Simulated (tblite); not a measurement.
## Saddle-point search of C3H7BO

The run: saddle-point search of C3H7BO, SMILES C=CBOC. Method and program: GFN2-xTB saddle search (eigenvector following) and harmonic vibrations, gas phase (tblite 0.8.0).

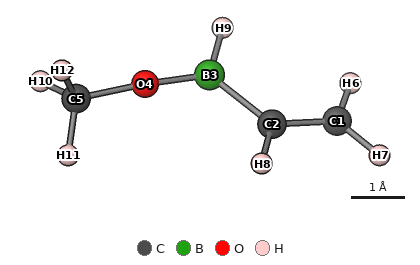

*The starting structure (ball-and-stick view, seen at a tilt; atoms are numbered from 1 in the order of the input).*

Bond lengths as drawn: B–C 1.58 Å, B–H 1.19 Å, B–O 1.30 Å, C–C 1.33 Å, C–H 1.08 to 1.10 Å and C–O 1.37 Å.

Input file:
```
{"job": {"xc": "GFN2-xTB", "basis": "xTB", "kind": "saddle"}, "charge": 0, "multiplicity": 1}
C     -2.540664     0.518706    -0.236543
C     -1.290017     0.152816    -0.494732
B     -0.073478     0.444849     0.471930
O      1.113932    -0.036252     0.244448
C      2.322573    -0.669293     0.092112
H     -2.784103     1.055924     0.666866
H     -3.374998     0.303350    -0.889185
H     -1.106130    -0.391535    -1.416324
H     -0.256911     1.141943     1.422001
H      2.808883    -0.821810     1.066470
H      2.202143    -1.647102    -0.395679
H      2.978770    -0.051596    -0.531363
```

The first line tells a small driver script what to run in tblite; the rest is the geometry in Å.

Run as:
```bash
OMP_NUM_THREADS=1 python <driver script> task.json out
```

Log:
```
step      E/eV     max force
  0    -415.27650   0.0376
  1    -415.27843   0.1087
  2    -415.27810   0.0215
  3    -415.27866   0.0546
  4    -415.27839   0.0175
  5    -415.27868   0.0137
  6    -415.27884   0.0210
  7    -415.27885   0.0037
lowest wavenumbers (cm-1): -355.7 47.9 61.0 120.3 202.7 395.0
```

Trajectory as extended XYZ (Å, eV, eV/Å), 8 frames, from step=0 to step=7:
```
12
Properties=species:S:1:pos:R:3:forces:R:3 step=0 energy=-415.27650
C    -2.5407    0.5187   -0.2365    0.0190  -0.0040   0.0120
C    -1.2900    0.1528   -0.4947   -0.0080  -0.0070   0.0080
B    -0.0735    0.4448    0.4719   -0.0070  -0.0060   0.0170
O     1.1139   -0.0363    0.2444    0.0120  -0.0140  -0.0140
C     2.3226   -0.6693    0.0921   -0.0180   0.0120   0.0020
H    -2.7841    1.0559    0.6669    0.0000   0.0070  -0.0070
H    -3.3750    0.3034   -0.8892    0.0330  -0.0050  -0.0120
H    -1.1061   -0.3915   -1.4163    0.0020  -0.0020   0.0030
H    -0.2569    1.1419    1.4220    0.0170  -0.0100  -0.0080
H     2.8089   -0.8218    1.0665   -0.0010   0.0170  -0.0110
H     2.2021   -1.6471   -0.3957   -0.0340   0.0150  -0.0060
H     2.9788   -0.0516   -0.5314   -0.0130  -0.0040   0.0160
12
Properties=species:S:1:pos:R:3:forces:R:3 step=1 energy=-415.27843
C    -2.5360    0.5461   -0.2586    0.0880  -0.0250  -0.0070
C    -1.2910    0.1275   -0.4666   -0.1040   0.0280   0.0150
B    -0.0852    0.4063    0.5154    0.0100  -0.0010   0.0050
O     1.1063   -0.0509    0.2618    0.0090  -0.0020   0.0050
C     2.3241   -0.6555    0.0784    0.0140   0.0180   0.0060
H    -2.7912    1.1215    0.6186    0.0190  -0.0200  -0.0290
H    -3.3527    0.3408   -0.9365    0.0200   0.0000   0.0060
H    -1.0991   -0.4488   -1.3679   -0.0140   0.0150   0.0190
H    -0.2726    1.0690    1.4886    0.0070  -0.0100  -0.0130
H     2.8555   -0.7723    1.0358   -0.0260   0.0090  -0.0440
H     2.2026   -1.6463   -0.3821    0.0050   0.0160   0.0060
H     2.9393   -0.0373   -0.5869   -0.0290  -0.0280   0.0310
12
Properties=species:S:1:pos:R:3:forces:R:3 step=2 energy=-415.27810
C    -2.5377    0.5262   -0.2449   -0.0160   0.0060   0.0030
C    -1.2881    0.1434   -0.4782    0.0190  -0.0100   0.0000
B    -0.0764    0.4346    0.4928    0.0020  -0.0040   0.0020
O     1.1128   -0.0312    0.2438   -0.0110   0.0020  -0.0030
C     2.3194   -0.6632    0.0842   -0.0070  -0.0030  -0.0010
H    -2.7915    1.0805    0.6448   -0.0030   0.0060   0.0010
H    -3.3597    0.3093   -0.9120    0.0050   0.0000  -0.0030
H    -1.0973   -0.4148   -1.3900    0.0030  -0.0040  -0.0010
H    -0.2569    1.1166    1.4529    0.0030  -0.0020   0.0010
H     2.8174   -0.8079    1.0531    0.0090   0.0010   0.0100
H     2.1901   -1.6432   -0.3962   -0.0080   0.0000  -0.0030
H     2.9678   -0.0502   -0.5505    0.0050   0.0090  -0.0070
12
Properties=species:S:1:pos:R:3:forces:R:3 step=3 energy=-415.27866
C    -2.5356    0.5439   -0.2577    0.0480  -0.0130  -0.0030
C    -1.2909    0.1271   -0.4646   -0.0520   0.0150   0.0070
B    -0.0840    0.4095    0.5147   -0.0040   0.0020   0.0030
O     1.1073   -0.0454    0.2576    0.0160  -0.0070   0.0010
C     2.3226   -0.6554    0.0779    0.0060   0.0110   0.0030
H    -2.7914    1.1200    0.6181    0.0090  -0.0070  -0.0110
H    -3.3509    0.3359   -0.9357    0.0050   0.0000   0.0000
H    -1.0988   -0.4497   -1.3650   -0.0070   0.0060   0.0090
H    -0.2688    1.0739    1.4865    0.0010  -0.0040  -0.0040
H     2.8478   -0.7788    1.0368   -0.0120   0.0050  -0.0210
H     2.1987   -1.6433   -0.3876    0.0040   0.0050   0.0020
H     2.9439   -0.0378   -0.5809   -0.0140  -0.0130   0.0140
12
Properties=species:S:1:pos:R:3:forces:R:3 step=4 energy=-415.27839
C    -2.5365    0.5318   -0.2497   -0.0150   0.0050   0.0000
C    -1.2883    0.1391   -0.4732    0.0160  -0.0070   0.0000
B    -0.0790    0.4259    0.5018    0.0020  -0.0020   0.0010
O     1.1110   -0.0349    0.2484   -0.0080   0.0020   0.0000
C     2.3198   -0.6605    0.0818    0.0000  -0.0030  -0.0010
H    -2.7926    1.0914    0.6360   -0.0030   0.0050   0.0030
H    -3.3549    0.3186   -0.9223    0.0010   0.0010  -0.0010
H    -1.0957   -0.4233   -1.3821    0.0030  -0.0040  -0.0030
H    -0.2610    1.0999    1.4673    0.0000  -0.0020   0.0010
H     2.8298   -0.7935    1.0465    0.0040   0.0000   0.0030
H     2.1901   -1.6452   -0.3887   -0.0010   0.0010   0.0000
H     2.9574   -0.0493   -0.5658    0.0020   0.0040  -0.0030
12
Properties=species:S:1:pos:R:3:forces:R:3 step=5 energy=-415.27868
C    -2.5352    0.5420   -0.2568    0.0130  -0.0030  -0.0010
C    -1.2901    0.1306   -0.4669   -0.0130   0.0040   0.0020
B    -0.0836    0.4111    0.5135   -0.0040   0.0010   0.0010
O     1.1073   -0.0453    0.2579    0.0120  -0.0050   0.0010
C     2.3220   -0.6564    0.0789    0.0020   0.0050   0.0010
H    -2.7917    1.1121    0.6224    0.0020   0.0000  -0.0030
H    -3.3505    0.3352   -0.9352    0.0010   0.0000  -0.0010
H    -1.0973   -0.4405   -1.3706   -0.0020   0.0000   0.0020
H    -0.2686    1.0753    1.4852    0.0000  -0.0010   0.0000
H     2.8492   -0.7742    1.0369   -0.0060   0.0030  -0.0090
H     2.1971   -1.6469   -0.3805    0.0020   0.0030   0.0000
H     2.9415   -0.0430   -0.5848   -0.0060  -0.0050   0.0060
12
Properties=species:S:1:pos:R:3:forces:R:3 step=6 energy=-415.27884
C    -2.5328    0.5557   -0.2652    0.0190  -0.0050  -0.0010
C    -1.2941    0.1171   -0.4586   -0.0200   0.0060   0.0020
B    -0.0897    0.3921    0.5260   -0.0020   0.0010   0.0000
O     1.1016   -0.0627    0.2705    0.0130  -0.0050  -0.0010
C     2.3250   -0.6509    0.0754   -0.0020   0.0050  -0.0010
H    -2.7855    1.1440    0.6031    0.0040  -0.0040  -0.0060
H    -3.3460    0.3554   -0.9481    0.0020   0.0000   0.0000
H    -1.1046   -0.4702   -1.3526   -0.0030   0.0040   0.0050
H    -0.2775    1.0485    1.5024    0.0000  -0.0010  -0.0010
H     2.8678   -0.7575    1.0259   -0.0040   0.0020  -0.0050
H     2.2122   -1.6442   -0.3809    0.0000   0.0030   0.0000
H     2.9237   -0.0273   -0.5979   -0.0060  -0.0050   0.0060
12
Properties=species:S:1:pos:R:3:forces:R:3 step=7 energy=-415.27885
C    -2.5322    0.5563   -0.2659   -0.0010   0.0000  -0.0010
C    -1.2940    0.1176   -0.4588    0.0010   0.0000   0.0010
B    -0.0902    0.3905    0.5273    0.0000   0.0000   0.0000
O     1.1012   -0.0640    0.2718    0.0010   0.0000   0.0010
C     2.3248   -0.6507    0.0753    0.0010   0.0010   0.0000
H    -2.7851    1.1431    0.6030   -0.0010   0.0010   0.0010
H    -3.3449    0.3577   -0.9499    0.0000   0.0000   0.0000
H    -1.1042   -0.4681   -1.3535    0.0010  -0.0010  -0.0010
H    -0.2786    1.0448    1.5050    0.0000   0.0000   0.0000
H     2.8711   -0.7515    1.0244   -0.0020   0.0010  -0.0030
H     2.2122   -1.6462   -0.3758    0.0010   0.0010   0.0000
H     2.9199   -0.0294   -0.6030   -0.0020  -0.0020   0.0020
```

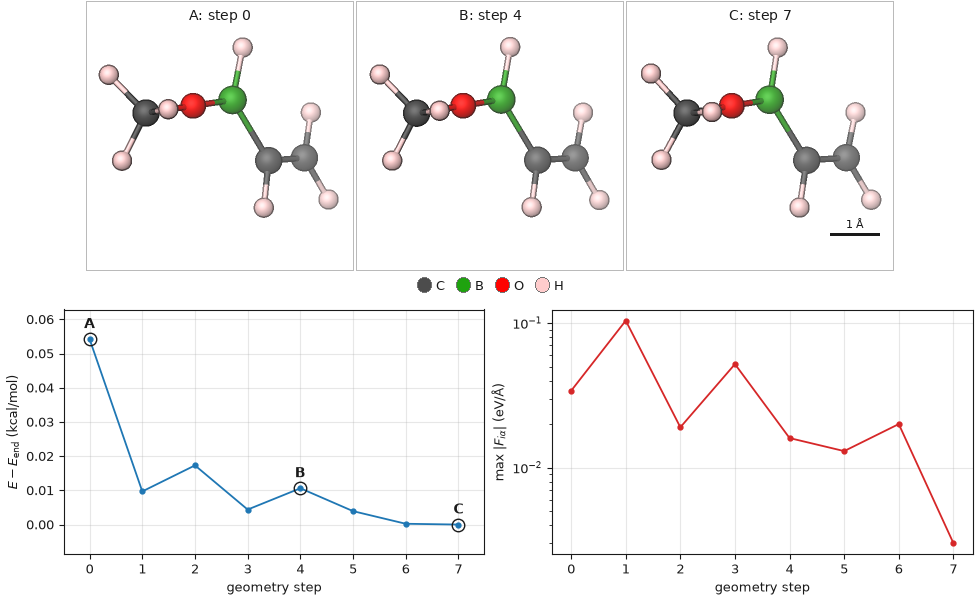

*Frames of the saddle-point search (ball-and-stick view, seen at a tilt) above the curves, on which the letters mark them (steps are counted from 0).*

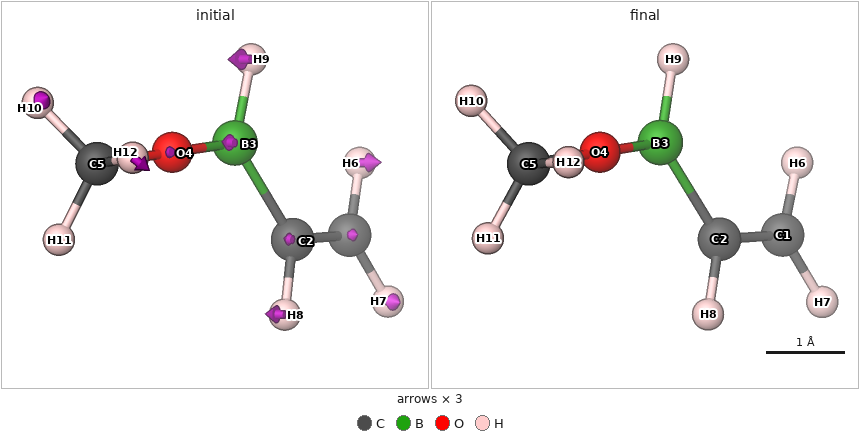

*Before (left) and after (right) the saddle-point search, at one scale (ball-and-stick view, seen at a tilt). The pink arrows give the displacements, magnified 3 times.*

H9 moves most after the best rigid fit: 0.13 Å. Largest moves by element: H 0.13 Å, B 0.08 Å, C 0.05 Å, O 0.04 Å. Over 7 geometry steps the energy falls by 0.05 kcal/mol. The largest force component goes from 0.034 to 0.003 eV/Å. (Atoms are counted from 1 in the order of the input.)

Key numbers:

```csv
quantity,value
outcome,converged
total energy,−415.2789 eV
point group,C1
hardware,"1 CPU thread, shared host"
wall time,1 s
peak memory,0.19 GiB
```

Hardware used: one thread of Arm Neoverse V2. The machine was shared with other jobs.
